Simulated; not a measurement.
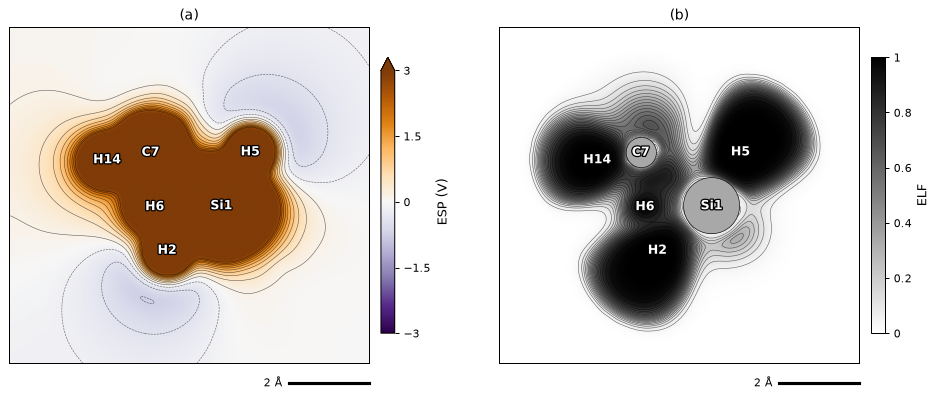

Figure 1: C3H11Si···H. (a) electrostatic potential; (b) ELF on the plane of atoms H5, Si1 and H6. Grey discs cover the atomic cores in the ELF map.

A transition-state structure; geometry: PBE0-D4/def2-TZVP.

These are results of RKS PBE0-D4/def2-TZVPP, not measurements.

```
atom    x (Å)    y (Å)    z (Å)
  Si  -0.2824  -0.0967  -0.0595
   H   1.3439  -0.0739  -0.6919
   C  -0.1908  -1.9619  -0.0335
   C  -0.8292   0.8391  -1.5803
   H  -1.4311   0.1715   0.9008
   H   1.2324   0.4490   0.3040
   C   0.8334   1.0045   1.4774
   H   0.2649  -2.3595  -0.9417
   H   0.4117  -2.2928   0.8174
   H  -1.1942  -2.3790   0.0916
   H  -0.5361   1.8896  -1.4961
   H  -0.3775   0.4373  -2.4884
   H  -1.9193   0.8069  -1.6622
   H   1.8878   1.2972   1.5761
   H   0.5671   0.3644   2.3181
   H   0.2192   1.9044   1.4684
```

> What does the map show?

Atoms in the plane: Si, H and C. H2···H6 (1.13 Å): the ELF is about 0.90 at the midpoint. C–H (1.10 Å): the ELF climbs to about 1 towards the hydrogen, as it does in any bond to H; an ordinary covalent bond to hydrogen. Si–H (1.52 Å): the ELF climbs to about 1 towards the hydrogen. Outside the dense part of the complex the potential is most negative (−0.7 V) near H2.

Timing: the PBE0-D4/def2-TZVPP run behind this (16 atoms in its input) took 2 s of wall time on 8 threads of Arm Neoverse V1. The command was `dft run in.yaml --threads 8 --pin off --events-out ev --progress --plain --max-ram 19148MiB`. The host was shared, and the program was a development build.
